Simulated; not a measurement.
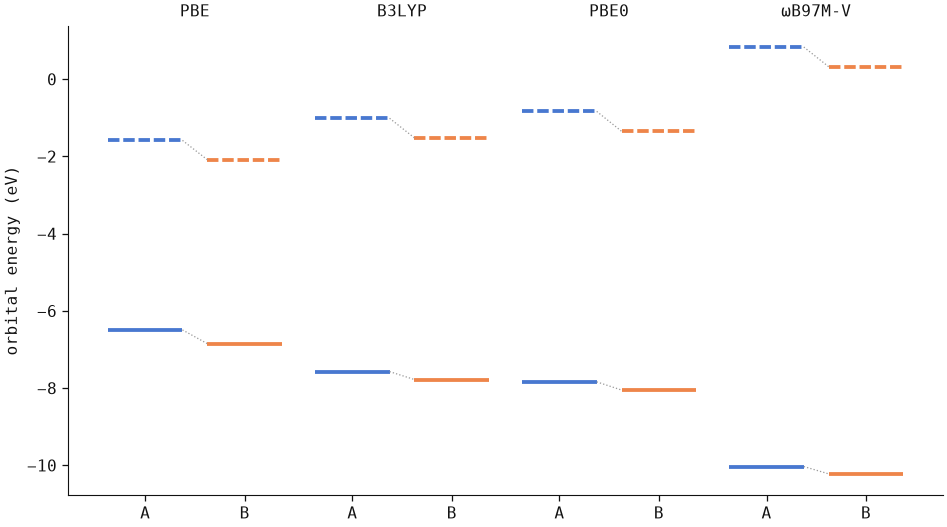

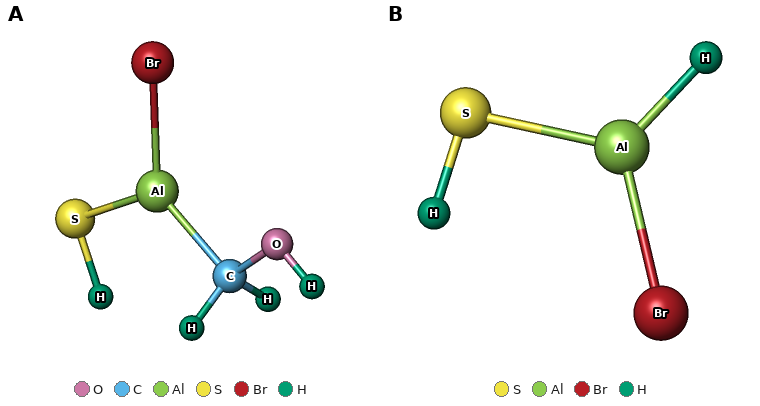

One change: A, CH₄AlBrOS (SMILES O[CH2][Al]([SH])[Br]), becomes B, AlH₂SBr (SMILES [SH][AlH][Br]). CH₃O (bound through C) on Al is replaced by H. HOMO (solid) and LUMO (dashed) computed in def2-TZVPP at PBE0-D4/def2-TZVP geometries, both minima by their frequencies, gas phase. Empty levels above zero depend strongly on the basis.

What does the change do to HOMO and LUMO?

Answer. PBE: the HOMO falls by 0.36 eV, the LUMO falls by 0.50 eV, and the separation goes from 4.91 to 4.76 eV. B3LYP: the HOMO falls by 0.21 eV, the LUMO falls by 0.51 eV, and the separation goes from 6.56 to 6.26 eV. PBE0: the HOMO falls by 0.21 eV, the LUMO falls by 0.51 eV, and the separation goes from 7.00 to 6.70 eV. ωB97M-V: the HOMO falls by 0.19 eV, the LUMO falls by 0.51 eV, and the separation goes from 10.86 to 10.54 eV.

Do the functionals agree on the effect?

Answer. They agree on the direction for both levels; the HOMO shift lies between −0.36 and −0.19 eV and the LUMO shift between −0.51 and −0.50 eV, while the separations themselves differ by up to 6.0 eV between functionals.

Caveats: one conformer of each flexible molecule.
